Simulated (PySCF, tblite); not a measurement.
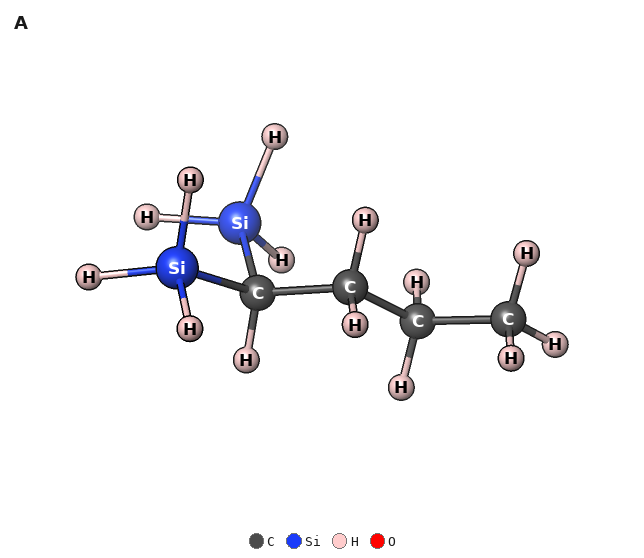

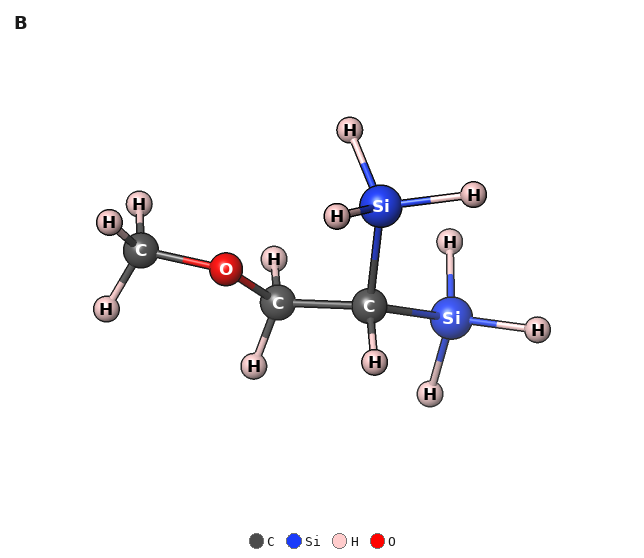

Two related species, optimised with GFN2-xTB; properties computed with PySCF 2.14.0. Both: charge 0, singlet.

**Identify both.**

A is C4H14Si2 (CCCC([SiH3])[SiH3]), B is C3H12OSi2 (COCC([SiH3])[SiH3]).

Compare them. With PBE0/pcSseg-1: dipole moment (D), HOMO–LUMO gap (eV), HOMO energy (Kohn–Sham orbital) (eV).

| quantity | A | B |
| --- | --- | --- |
| dipole moment (D) | 0.92 | 1.97 |
| HOMO–LUMO gap (eV) | 8.68 | 8.39 |
| HOMO energy (Kohn–Sham orbital) (eV) | −8.11 | −7.71 |

Each is one conformer, and GFN2-xTB frequency runs at these geometries show minima.

The geometry is semi-empirical. Around Si such bond lengths and angles can be off by a tenth of an ångström or more and by several degrees, and values that hang on the shape move with them.

Time and hardware: 4 timed runs behind this (inputs of 18 to 20 atoms) took 0.63 to 31 s of wall time each, on one thread of Arm Neoverse V1. The hosts were shared with other jobs, which can slow a run.
